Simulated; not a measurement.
# Geometry relaxation, with input and output: Ti$_{2}$Co$_{3}$Sn$_{2}$ (part 1 of 3)

The run: geometry relaxation of Ti$_{2}$Co$_{3}$Sn$_{2}$ (P6/mmm, 7 atoms in the cell). Method and program: DFT PBE, scalar-relativistic, plane waves, PAW, spin-polarised.

The structure was made by a generator, so it may or may not be a known phase. Figures and captions count atoms from 1; the log counts them from 0 in places.

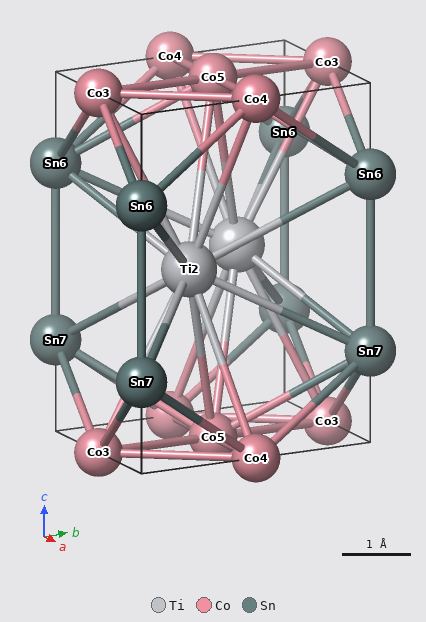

**Figure 1.** The input geometry (ball-and-stick view of the cell of the calculation, seen slightly off an axis; atoms are numbered from 1 in the order of the input).

## Input
```yaml
crystal:
  lattice:
    - [4.8333070121, 0.0, 0.0]
    - [-2.416653506, 4.1857666568, 0.0]
    - [0.0, 0.0, 5.3871834084]
  atoms:
    - { symbol: Ti, position: [0.3333333333, 0.6666666667, 0.5], spin: -0.51 }
    - { symbol: Ti, position: [0.6666666667, 0.3333333333, 0.5], spin: -0.51 }
    - { symbol: Co, position: [0.5, 0.0, 0.0], spin: 1.61 }
    - { symbol: Co, position: [0.0, 0.5, 0.0], spin: 1.61 }
    - { symbol: Co, position: [0.5, 0.5, 0.0], spin: 1.61 }
    - { symbol: Sn, position: [0.0, 0.0, 0.745666394] }
    - { symbol: Sn, position: [0.0, 0.0, 0.254333606] }
basis:
  ecutwfc: 420
kpoints:
  mp_grid: { grid: [6, 6, 4] }
hamiltonian:
  xc: pbe
scf:
  occupations: { method: gaussian, width: 0.1 }
  lower_state_search: "off"
output:
  forces: true
  stress: true
  eigenvalues: true
  populations: true
magnetization:
  spin_polarized: true
relax:
  adjacent_minimum: "off"
  f_tol: 0.04
  max_steps: 70
  cell: { stress_tol: 0.4 }
```

Run on 4 threads of AMD EPYC (Zen 3), 64 GiB of memory available, shared host.

Launch command:
```bash
dft run input.yaml --threads 4 --pin off --max-ram 8192MiB --backend cpu --events-out ev --progress --plain --runs-dir out
```

## Output
```
Engine: dft, x86_64-unknown-linux-gnu
Pseudopotentials: kind: paw
Pseudopotential: Ti, paw, valence charge 12, recommended cutoff 420 eV (normal), Ti.paw
Pseudopotential: Co, paw, valence charge 17, recommended cutoff 420 eV (normal), Co.paw
Pseudopotential: Sn, paw, valence charge 14, recommended cutoff 420 eV (normal), Sn.paw
Functional definition: PBE
  parameter kappa = 0.804
  parameter beta = 0.06672455060314922
  exchange = pbe_x(kappa = kappa, mu = beta*pi^2/3)
  correlation = pbe_c(beta = beta)
Crystal: 7 atoms, lattice volume = 108.989 Å³
Basis set: ecut = 420 eV, 2119 PW (Γ), exchange–correlation on 72×72×80 points (8 copies of the dense FFT grid, shifted against one another)
Bands: 66, of which v1, the nominal top of the filled ones, is band 52 counted from 1 (51 counted from 0)
Symmetry: 24 space group operations
Space group: P6/mmm (ITA 191), of the structure as read, at distance tolerance 4.8e-5 Å
Magnetic group: BNS 191.233 (UNI 1463), of the structure as read, at distance tolerance 4.8e-5 Å
k-points: 21 of 144
Non-local potential: Ti, projectors of the file, l = 0: 3, l = 1: 2, l = 2: 3, l = 3: 1
Non-local potential: Co, projectors of the file, l = 0: 3, l = 1: 2, l = 2: 3, l = 3: 1
Non-local potential: Sn, projectors of the file, l = 0: 2, l = 1: 2, l = 2: 2, l = 3: 2
PAW form: soft (Blöchl's): semilocal exchange-correlation on the pseudo side does not see the compensation charge
PAW one-centre angular grid: Ti, 590 points (default); XC on 64 Gauss nodes
PAW one-centre angular grid: Co, 590 points (default); XC on 64 Gauss nodes
PAW one-centre angular grid: Sn, 590 points (default); XC on 64 Gauss nodes
Initial density: superposition of atomic densities (chi_scale 0.1, normalization cell)
Starting moments: Σ|m| = 5.85 μB on 5 of 7 sites
Initial wavefunctions: pseudopotential atomic-orbital guess
Functional: x = pbe(κ = 0.804, μ = 0.2195149727645171), c = pbe(β = 0.06672455060314922)
SCF iter   1: F=—  HF=-32429.875779 eV  |F-HF|=—  |Δ(HF+E_count)|=         —  Δρ=1.88e-1 (↑4.76e-2 ↓1.88e-1)  dr2=9.21e1  dr2_m=5.39e0  M=1.439 μB ∫|m|=1.890 μB  β_m=0.30  ethr=3.10e-3  ⟨swp⟩=6.0  Hψ=9826  notcnv=0
preconditioner: auto → Kerker (q_TF=auto, 2.703 Å⁻¹)  [metal: Δε(μ)=0.001 eV  Ē_g=10.999 eV  σ=0.100 eV  W_gap=0.00  n_scr=28 (ndim 8)  ℏωp=28.2 eV  f_vac=0.000  D(μ)=8.01/eV (n_scr^D=84)]
spin=Collinear: Kerker preconditioning applied to the charge; magnetization (m = ρ↑ − ρ↓) channel mixes plain (no charge-response kernel on spin).
SCF iter   2: F=—  HF=-32432.742634 eV  |F-HF|=—  |Δ(HF+E_count)|=    2.87e0  Δρ=2.14e-1 (↑1.51e-1 ↓2.14e-1)  dr2=1.44e2  dr2_m=1.57e0  M=4.742 μB ∫|m|=5.541 μB  β_m=0.30  ethr=3.10e-3  ⟨swp⟩=3.3  Hψ=6142  notcnv=0  defer=217
SCF iter   3: F=—  HF=-32426.227650 eV  |F-HF|=—  |Δ(HF+E_count)|=    6.51e0  Δρ=2.23e-2 (↑1.44e-2 ↓2.23e-2)  dr2=2.41e0  dr2_m=7.43e-2  M=3.294 μB ∫|m|=4.352 μB  β_m=0.30  ethr=3.10e-3  ⟨swp⟩=2.9  Hψ=5941  notcnv=0  defer=234
SCF iter   4: F=—  HF=-32425.792079 eV  |F-HF|=—  |Δ(HF+E_count)|=   4.36e-1  Δρ=2.51e-2 (↑2.51e-2 ↓2.10e-2)  dr2=1.77e0  dr2_m=3.90e-2  M=3.335 μB ∫|m|=4.422 μB  β_m=1.00  ethr=2.34e-3  ⟨swp⟩=3.0  Hψ=5504  notcnv=0  defer=197
SCF iter   5: F=—  HF=-32425.695480 eV  |F-HF|=—  |Δ(HF+E_count)|=   9.66e-2  Δρ=2.54e-2 (↑1.15e-2 ↓2.54e-2)  dr2=9.60e-1  dr2_m=2.68e-1  M=3.812 μB ∫|m|=5.027 μB  β_m=1.00  ethr=1.72e-3  ⟨swp⟩=2.2  Hψ=3389  notcnv=0  defer=178
SCF iter   6: F=—  HF=-32425.612843 eV  |F-HF|=—  |Δ(HF+E_count)|=   8.26e-2  Δρ=1.12e-2 (↑5.71e-3 ↓1.12e-2)  dr2=2.98e-1  dr2_m=2.06e-2  M=3.550 μB ∫|m|=4.941 μB  β_m=0.30  ethr=9.32e-4  ⟨swp⟩=2.0  Hψ=3465  notcnv=0  defer=181
SCF iter   7: F=—  HF=-32425.647567 eV  |F-HF|=—  |Δ(HF+E_count)|=   3.47e-2  Δρ=1.25e-2 (↑3.32e-3 ↓1.25e-2)  dr2=3.76e-1  dr2_m=2.62e-2  M=3.844 μB ∫|m|=5.224 μB  β_m=1.00  ethr=2.90e-4  ⟨swp⟩=2.0  Hψ=3160  notcnv=0  defer=181
SCF iter   8: F=—  HF=-32425.643505 eV  |F-HF|=—  |Δ(HF+E_count)|=   4.06e-3  Δρ=4.02e-3 (↑1.66e-3 ↓4.02e-3)  dr2=1.64e-2  dr2_m=5.68e-3  M=3.688 μB ∫|m|=5.194 μB  β_m=0.30  ethr=2.90e-4  ⟨swp⟩=1.6  Hψ=2791  notcnv=0  defer=181
SCF iter   9: F=—  HF=-32425.661020 eV  |F-HF|=—  |Δ(HF+E_count)|=   1.75e-2  Δρ=1.36e-3 (↑1.11e-3 ↓1.36e-3)  dr2=1.23e-3  dr2_m=9.70e-4  M=3.723 μB ∫|m|=5.259 μB  β_m=0.30  ethr=1.59e-5  ⟨swp⟩=1.1  Hψ=2831  notcnv=0  defer=172
SCF iter  10: F=—  HF=-32425.671071 eV  |F-HF|=—  |Δ(HF+E_count)|=   1.01e-2  Δρ=1.57e-3 (↑1.57e-3 ↓9.12e-4)  dr2=8.28e-4  dr2_m=1.45e-3  M=3.735 μB ∫|m|=5.303 μB  β_m=1.00  ethr=1.20e-6  ⟨swp⟩=2.0  Hψ=4760  notcnv=0  defer=172
SCF iter  11: F=—  HF=-32425.676210 eV  |F-HF|=—  |Δ(HF+E_count)|=   5.14e-3  Δρ=1.68e-3 (↑1.11e-3 ↓1.68e-3)  dr2=6.12e-4  dr2_m=1.86e-3  M=3.732 μB ∫|m|=5.385 μB  β_m=1.00  ethr=8.04e-7  ⟨swp⟩=2.0  Hψ=3907  notcnv=0  defer=172
SCF iter  12: F=—  HF=-32425.679076 eV  |F-HF|=—  |Δ(HF+E_count)|=   2.87e-3  Δρ=1.10e-3 (↑6.69e-4 ↓1.10e-3)  dr2=1.76e-4  dr2_m=7.68e-4  M=3.725 μB ∫|m|=5.442 μB  β_m=1.00  ethr=5.94e-7  ⟨swp⟩=2.0  Hψ=4113  notcnv=0  defer=172
SCF iter  13: F=—  HF=-32425.681638 eV  |F-HF|=—  |Δ(HF+E_count)|=   2.56e-3  Δρ=1.35e-3 (↑4.44e-4 ↓1.35e-3)  dr2=1.07e-3  dr2_m=7.86e-4  M=3.726 μB ∫|m|=5.495 μB  β_m=1.00  ethr=1.71e-7  ⟨swp⟩=2.0  Hψ=4816  notcnv=0  defer=172
SCF iter  14: F=—  HF=-32425.684873 eV  |F-HF|=—  |Δ(HF+E_count)|=   3.23e-3  Δρ=3.38e-3 (↑2.03e-3 ↓3.38e-3)  dr2=4.22e-2  dr2_m=9.29e-4  M=3.662 μB ∫|m|=5.485 μB  β_m=0.30  ethr=1.71e-7  ⟨swp⟩=2.6  Hψ=4932  notcnv=0  defer=172
SCF iter  15: F=—  HF=-32425.684844 eV  |F-HF|=—  |Δ(HF+E_count)|=   2.83e-5  Δρ=1.75e-3 (↑7.65e-4 ↓1.75e-3)  dr2=1.55e-3  dr2_m=1.54e-3  M=3.723 μB ∫|m|=5.554 μB  β_m=1.00  ethr=1.71e-7  ⟨swp⟩=2.4  Hψ=4885  notcnv=0  defer=172
SCF iter  16: F=—  HF=-32425.685365 eV  |F-HF|=—  |Δ(HF+E_count)|=   5.21e-4  Δρ=7.75e-4 (↑7.75e-4 ↓5.87e-4)  dr2=2.23e-3  dr2_m=6.84e-5  M=3.701 μB ∫|m|=5.572 μB  β_m=0.30  ethr=1.71e-7  ⟨swp⟩=2.0  Hψ=4227  notcnv=0  defer=172
Mixer restart at iter 16: flushing history
spin-set hold released at iteration 16 (site moments' squared step at or under half its running peak, from the soft ceiling on): the magnetisation degrees of freedom join the quasi-Newton model from the next iteration; the mixer history was flushed
SCF iter  17: F=—  HF=-32425.686433 eV  |F-HF|=—  |Δ(HF+E_count)|=   1.07e-3  Δρ=2.16e-3 (↑2.55e-4 ↓2.16e-3)  dr2=6.10e-3  dr2_m=1.15e-3  M=3.735 μB ∫|m|=5.614 μB  β_m=0.44  ethr=1.71e-7  ⟨swp⟩=2.0  Hψ=4748  notcnv=0  defer=172
SCF iter  18: F=—  HF=-32425.688126 eV  |F-HF|=—  |Δ(HF+E_count)|=   1.69e-3  Δρ=2.92e-3 (↑2.26e-3 ↓2.92e-3)  dr2=3.28e-2  dr2_m=4.38e-4  M=3.669 μB ∫|m|=5.586 μB  β_m=0.04  ethr=1.71e-7  ⟨swp⟩=2.2  Hψ=4868  notcnv=0  defer=172  recentre
SCF iter  19: F=—  HF=-32425.686584 eV  |F-HF|=—  |Δ(HF+E_count)|=   1.54e-3  Δρ=6.56e-4 (↑6.56e-4 ↓5.75e-4)  dr2=2.30e-5  dr2_m=3.72e-4  M=3.714 μB ∫|m|=5.610 μB  β_m=0.05  ethr=1.71e-7  ⟨swp⟩=2.1  Hψ=4961  notcnv=0  defer=172
SCF iter  20: F=—  HF=-32425.687223 eV  |F-HF|=—  |Δ(HF+E_count)|=   6.39e-4  Δρ=6.42e-4 (↑6.42e-4 ↓3.66e-4)  dr2=1.13e-4  dr2_m=2.50e-4  M=3.712 μB ∫|m|=5.640 μB  β_m=0.18  ethr=2.24e-8  ⟨swp⟩=2.1  Hψ=4882  notcnv=0  defer=173
SCF iter  21: F=—  HF=-32425.688120 eV  |F-HF|=—  |Δ(HF+E_count)|=   8.97e-4  Δρ=2.33e-4 (↑2.33e-4 ↓2.15e-4)  dr2=3.23e-5  dr2_m=3.92e-5  M=3.705 μB ∫|m|=5.744 μB  β_m=0.57  ethr=2.24e-8  ⟨swp⟩=3.0  Hψ=5432  notcnv=0  defer=173
SCF iter  22: F=—  HF=-32425.688148 eV  |F-HF|=—  |Δ(HF+E_count)|=   2.79e-5  Δρ=2.23e-4 (↑2.17e-4 ↓2.23e-4)  dr2=7.72e-5  dr2_m=3.17e-5  M=3.698 μB ∫|m|=5.749 μB  β_m=0.57  ethr=2.24e-8  ⟨swp⟩=2.0  Hψ=3392  notcnv=0  defer=173
SCF iter  23: F=—  HF=-32425.688189 eV  |F-HF|=—  |Δ(HF+E_count)|=   4.12e-5  Δρ=1.69e-4 (↑1.57e-4 ↓1.69e-4)  dr2=5.21e-5  dr2_m=1.87e-5  M=3.687 μB ∫|m|=5.762 μB  β_m=0.79  ethr=2.24e-8  ⟨swp⟩=2.0  Hψ=4176  notcnv=0  defer=173
SCF iter  24: F=—  HF=-32425.688230 eV  |F-HF|=—  |Δ(HF+E_count)|=   4.09e-5  Δρ=1.45e-4 (↑7.59e-5 ↓1.45e-4)  dr2=4.60e-5  dr2_m=2.76e-6  M=3.669 μB ∫|m|=5.786 μB  β_m=0.67  ethr=2.24e-8  ⟨swp⟩=2.1  Hψ=4281  notcnv=0  defer=173
SCF iter  25: F=—  HF=-32425.688229 eV  |F-HF|=—  |Δ(HF+E_count)|=   6.49e-7  Δρ=5.58e-5 (↑3.71e-5 ↓5.58e-5)  dr2=6.56e-6  dr2_m=2.08e-7  M=3.667 μB ∫|m|=5.794 μB  β_m=0.84  ethr=2.24e-8  ⟨swp⟩=2.0  Hψ=3382  notcnv=0  defer=173
SCF iter  26: F=—  HF=-32425.688229 eV  |F-HF|=—  |Δ(HF+E_count)|=   1.60e-7  Δρ=3.52e-5 (↑2.28e-5 ↓3.52e-5)  dr2=3.42e-6  dr2_m=5.12e-8  M=3.666 μB ∫|m|=5.796 μB  β_m=0.92  ethr=6.37e-9  ⟨swp⟩=1.3  Hψ=2612  notcnv=0  defer=173
SCF iter  27: F=—  HF=-32425.688229 eV  |F-HF|=—  |Δ(HF+E_count)|=   6.30e-8  Δρ=2.72e-5 (↑9.68e-6 ↓2.72e-5)  dr2=1.74e-6  dr2_m=1.14e-7  M=3.665 μB ∫|m|=5.795 μB  β_m=0.76  ethr=3.32e-9  ⟨swp⟩=1.7  Hψ=2880  notcnv=0  defer=173
SCF iter  28: F=—  HF=-32425.688229 eV  |F-HF|=—  |Δ(HF+E_count)|=   2.25e-8  Δρ=2.01e-5 (↑7.34e-6 ↓2.01e-5)  dr2=9.39e-7  dr2_m=5.58e-8  M=3.665 μB ∫|m|=5.795 μB  β_m=0.88  ethr=1.69e-9  ⟨swp⟩=1.0  Hψ=2597  notcnv=0  defer=173
SCF iter  29: F=-32425.688229 eV  HF=-32425.688229 eV  |F-HF|=3.46e-8  |Δ(HF+E_count)|=   2.93e-8  Δρ=4.14e-6 (↑1.31e-6 ↓4.14e-6)  dr2=3.63e-8  dr2_m=2.61e-9  M=3.665 μB ∫|m|=5.796 μB  ethr=9.71e-11  ⟨swp⟩=8.8  Hψ=9982  notcnv=0
SCF 1 converged in 29 iterations: F = -32425.688229 eV  dr2 = 3.63e-8
  greatest PAW one-centre occupation: 1.001 electrons in one spin orbital (limit 2), on the Co atom at site 2 (counted from 0), in its partial waves of l = 1
relax step   1: F+E_penalty+E_count = -32425.68822914 eV  Δ(F+E_penalty+E_count) = +0.000e0 eV  max|allowed force component| = 5.272e-2 eV/Å  Δτ_max = 0.0000 Å  P = +0.499 GPa  Ω = 108.989 Å³  (29 SCF iters, dr2 threshold 1.00e-7 eV, accepted)
Crystal: 7 atoms, lattice volume = 110.106 Å³
Basis set: ecut = 420 eV, 2131 PW (Γ), exchange–correlation on 72×72×80 points (8 copies of the dense FFT grid, shifted against one another)
Initial density: handed on by an earlier stage of this run
Starting moments: Σ|m| = 5.85 μB on 5 of 7 sites; this step starts from the density that it was given
Initial wavefunctions: those handed on with the density
iter 1 solved again at ethr=1.12e-5 eV; its pass at ethr=3.10e-3 eV (dr2=1.15e-2 eV) is discarded
SCF iter   1: F=—  HF=-32425.689867 eV  |F-HF|=—  |Δ(HF+E_count)|=         —  Δρ=2.34e-3 (↑1.61e-3 ↓2.34e-3)  dr2=1.15e-2  dr2_m=3.03e-3  M=3.739 μB ∫|m|=5.864 μB  β_m=0.30  ethr=1.12e-5  ⟨swp⟩=1.0  Hψ=11283  notcnv=0
preconditioner: auto → Kerker (q_TF=auto, 2.698 Å⁻¹)  [metal: Δε(μ)=0.024 eV  Ē_g=11.085 eV  σ=0.100 eV  W_gap=0.14  n_scr=28 (ndim 8)  ℏωp=28.1 eV  f_vac=0.000  D(μ)=8.58/eV (n_scr^D=84)]
spin=Collinear: Kerker preconditioning applied to the charge; magnetization (m = ρ↑ − ρ↓) channel mixes plain (no charge-response kernel on spin).
SCF iter   2: F=—  HF=-32425.689660 eV  |F-HF|=—  |Δ(HF+E_count)|=   2.07e-4  Δρ=1.83e-3 (↑1.83e-3 ↓1.14e-3)  dr2=7.65e-3  dr2_m=2.34e-4  M=3.698 μB ∫|m|=5.840 μB  β_m=0.30  ethr=1.11e-5  ⟨swp⟩=1.2  Hψ=2785  notcnv=0
SCF iter   3: F=—  HF=-32425.689678 eV  |F-HF|=—  |Δ(HF+E_count)|=   1.82e-5  Δρ=2.95e-3 (↑7.74e-4 ↓2.95e-3)  dr2=1.59e-2  dr2_m=2.52e-3  M=3.754 μB ∫|m|=5.883 μB  β_m=0.07  ethr=7.43e-6  ⟨swp⟩=2.0  Hψ=3151  notcnv=0  recentre
SCF iter   4: F=—  HF=-32425.689254 eV  |F-HF|=—  |Δ(HF+E_count)|=   4.24e-4  Δρ=1.09e-3 (↑1.09e-3 ↓5.63e-4)  dr2=1.28e-3  dr2_m=4.99e-4  M=3.719 μB ∫|m|=5.859 μB  β_m=0.14  ethr=7.43e-6  ⟨swp⟩=1.0  Hψ=2774  notcnv=0
SCF iter   5: F=—  HF=-32425.689068 eV  |F-HF|=—  |Δ(HF+E_count)|=   1.85e-4  Δρ=4.49e-4 (↑4.49e-4 ↓2.70e-4)  dr2=2.59e-4  dr2_m=9.65e-5  M=3.726 μB ∫|m|=5.875 μB  β_m=0.33  ethr=1.25e-6  ⟨swp⟩=1.9  Hψ=3251  notcnv=0
SCF iter   6: F=—  HF=-32425.689025 eV  |F-HF|=—  |Δ(HF+E_count)|=   4.35e-5  Δρ=1.06e-4 (↑9.59e-5 ↓1.06e-4)  dr2=1.44e-5  dr2_m=5.27e-6  M=3.729 μB ∫|m|=5.887 μB  β_m=0.66  ethr=2.51e-7  ⟨swp⟩=2.0  Hψ=3610  notcnv=0
SCF iter   7: F=—  HF=-32425.689032 eV  |F-HF|=—  |Δ(HF+E_count)|=   7.20e-6  Δρ=6.27e-5 (↑5.65e-5 ↓6.27e-5)  dr2=6.76e-6  dr2_m=2.14e-6  M=3.724 μB ∫|m|=5.891 μB  β_m=0.83  ethr=1.39e-8  ⟨swp⟩=2.0  Hψ=4327  notcnv=0
SCF iter   8: F=—  HF=-32425.689036 eV  |F-HF|=—  |Δ(HF+E_count)|=   3.96e-6  Δρ=7.90e-5 (↑5.31e-5 ↓7.90e-5)  dr2=1.55e-5  dr2_m=1.55e-6  M=3.720 μB ∫|m|=5.895 μB  β_m=0.92  ethr=6.56e-9  ⟨swp⟩=2.0  Hψ=3430  notcnv=0
SCF iter   9: F=—  HF=-32425.689038 eV  |F-HF|=—  |Δ(HF+E_count)|=   1.70e-6  Δρ=5.51e-5 (↑1.66e-5 ↓5.51e-5)  dr2=4.04e-6  dr2_m=5.99e-7  M=3.718 μB ∫|m|=5.900 μB  β_m=0.96  ethr=6.56e-9  ⟨swp⟩=2.0  Hψ=3557  notcnv=0
SCF iter  10: F=—  HF=-32425.689038 eV  |F-HF|=—  |Δ(HF+E_count)|=   5.56e-7  Δρ=4.34e-5 (↑1.03e-5 ↓4.34e-5)  dr2=3.69e-6  dr2_m=2.89e-7  M=3.717 μB ∫|m|=5.903 μB  β_m=0.98  ethr=3.92e-9  ⟨swp⟩=1.9  Hψ=3117  notcnv=0
SCF iter  11: F=—  HF=-32425.689038 eV  |F-HF|=—  |Δ(HF+E_count)|=   6.48e-9  Δρ=1.91e-5 (↑1.00e-5 ↓1.91e-5)  dr2=1.02e-6  dr2_m=3.65e-8  M=3.715 μB ∫|m|=5.904 μB  β_m=0.99  ethr=3.59e-9  ⟨swp⟩=1.5  Hψ=2884  notcnv=0
SCF iter  12: F=—  HF=-32425.689038 eV  |F-HF|=—  |Δ(HF+E_count)|=   6.37e-9  Δρ=1.77e-5 (↑8.76e-6 ↓1.77e-5)  dr2=8.12e-7  dr2_m=2.76e-8  M=3.715 μB ∫|m|=5.904 μB  β_m=0.92  ethr=6.80e-10  ⟨swp⟩=3.0  Hψ=5844  notcnv=0
SCF iter  13: F=-32425.689038 eV  HF=-32425.689038 eV  |F-HF|=1.62e-9  |Δ(HF+E_count)|=   2.84e-8  Δρ=9.15e-7 (↑8.90e-7 ↓9.15e-7)  dr2=1.82e-9  dr2_m=2.79e-10  M=3.715 μB ∫|m|=5.904 μB  ethr=6.80e-10  ⟨swp⟩=3.0  Hψ=6394  notcnv=0
SCF 2 converged in 13 iterations: F = -32425.689038 eV  dr2 = 1.82e-9
  greatest PAW one-centre occupation: 1.001 electrons in one spin orbital (limit 2), on the Co atom at site 4 (counted from 0), in its partial waves of l = 1
relax step   2: F+E_penalty+E_count = -32425.68903822 eV  Δ(F+E_penalty+E_count) = -8.091e-4 eV  max|allowed force component| = 1.442e-1 eV/Å  Δτ_max = 0.0043 Å  P = -0.661 GPa  Ω = 110.106 Å³  energy of the carried Pulay correction = -6.491e-4 eV  (13 SCF iters, dr2 threshold 7.00e-7 eV, accepted)
Crystal: 7 atoms, lattice volume = 109.490 Å³
iter 1 solved again at ethr=7.11e-7 eV; its pass at ethr=3.10e-3 eV (dr2=7.33e-4 eV) is discarded
```

The PBE cell relaxation behind this (7 atoms in its input) took 48 s of wall time on 4 threads of AMD EPYC 7R43 (Zen 3). The machine was shared, so the time is rough. The program was a development build.
